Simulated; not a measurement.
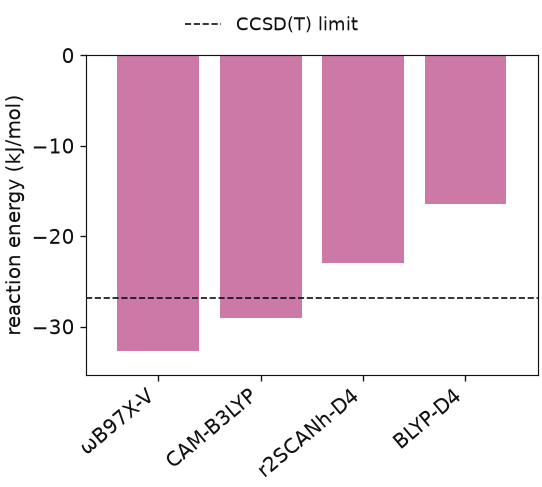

Electronic reaction energy of CH₄FNOSi (N[Si]1(F)CO1) → CH₄FNOSi (F[SiH]1NCO1) (SMILES in brackets) at several levels (functionals in def2-TZVPP unless a basis is named), isolated molecules at PBE0-D4 triple-zeta geometries, minima by their frequencies, no zero-point or thermal terms. The line is frozen-core CCSD(T) at the basis limit (MP2 extrapolated from triple and quadruple zeta, plus CCSD(T) less MP2 in a smaller set). No dispersion term is added to CAM-B3LYP.

> What range do the values span, the line included?

From −32.7 kJ/mol (ωB97X-V) to −16.4 kJ/mol (BLYP-D4).

> What do zero-point energy and temperature add?

Zero-point change 1.4 kJ/mol; at 298.15 K and 1 bar the CCSD(T) limit plus thermal terms gives an enthalpy of reaction of −27.9 and a free energy of −23.2 kJ/mol (harmonic PBE0-D4 modes, ideal gas).
